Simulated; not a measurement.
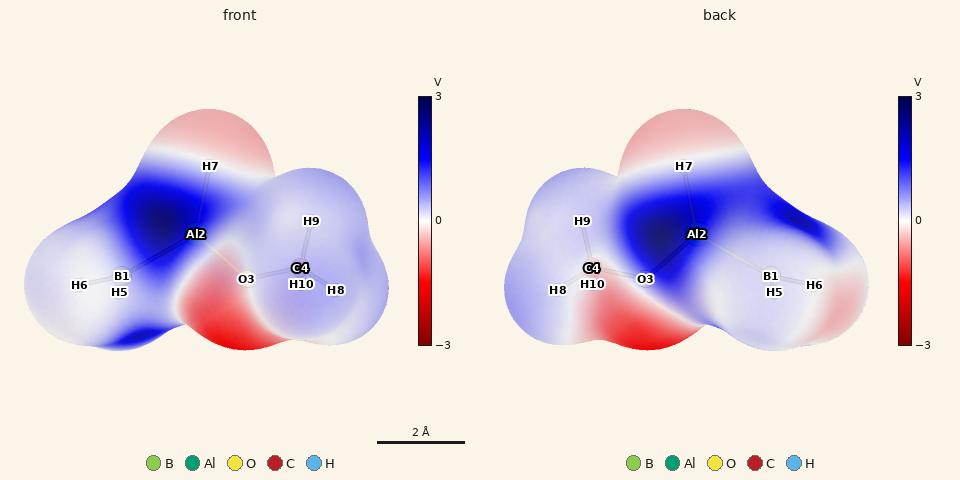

CH₆AlBO (SMILES [BH2][AlH][O]C). The electrostatic potential painted on the density surface at 0.002 e/bohr³, seen from the front and from behind; red is negative and blue positive.

All numbers below come from RKS PBE0-D4/cc-pVDZ.

Input file:

```
crystal:
  periodic: [false, false, false]
  atoms:
    - { symbol: B, position_ang: [-2.00146, 0.97378, -0.86869] }
    - { symbol: Al, position_ang: [-0.15746, 0.14438, -1.2964] }
    - { symbol: O, position_ang: [0.11766, 0.10802, -2.93219] }
    - { symbol: C, position_ang: [0.39387, 0.05749, -4.30318] }
    - { symbol: H, position_ang: [-2.12372, 2.10081, -0.55388] }
    - { symbol: H, position_ang: [-2.95279, 0.31755, -0.64425] }
    - { symbol: H, position_ang: [1.02661, -0.45508, -0.47372] }
    - { symbol: H, position_ang: [1.19763, 0.7547, -4.54988] }
    - { symbol: H, position_ang: [0.70077, -0.95132, -4.58714] }
    - { symbol: H, position_ang: [-0.49843, 0.32951, -4.87193] }
basis:
  gaussian: { orbitals: cc-pVDZ }
hamiltonian:
  xc: pbe0
  dispersion: d4
relax:
  f_tol: 0.015
  max_steps: 40
output:
  orbitals: {}
```

Command:

```sh
dft run input.yaml --threads 1 --pin off --max-ram 2048MiB --backend cpu --events-out ev --progress --plain --runs-dir out
```

The fields are those of the relaxed geometry.

Question: Where is the surface potential most negative and most positive?

Answer: The most negative region (about −1.5 V) lies over O3, the most positive (about +2.7 V) over Al2. O3 is a likely acceptor of a hydrogen bond.

Run time: the PBE0-D4/cc-pVDZ relaxation behind this (10 atoms in its input) took 2 min (wall time) on one thread of Intel Xeon Platinum 8488C (Sapphire Rapids). The host was shared with other jobs. The program was a development build.
